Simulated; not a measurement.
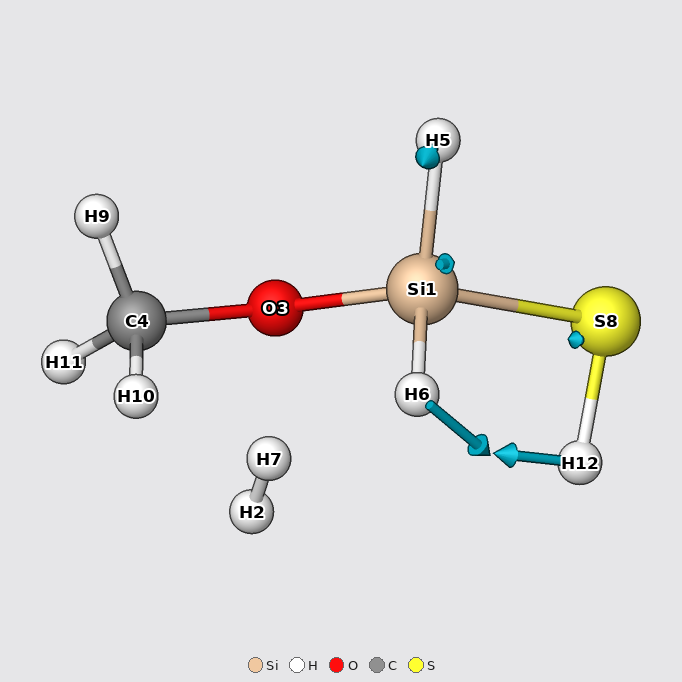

The arrows show one normal mode. Harmonic vibrations computed with RKS PBE0-D4/def2-TZVP at a stationary point of the same level.

### At what wavenumber does it lie?

540 cm⁻¹; it is mode 12 of 30 counted from the lowest.

The PBE0-D4/def2-TZVP vibrational analysis behind this (12 atoms in its input) took 82 s on 4 threads (processor not recorded). The program was a development build.
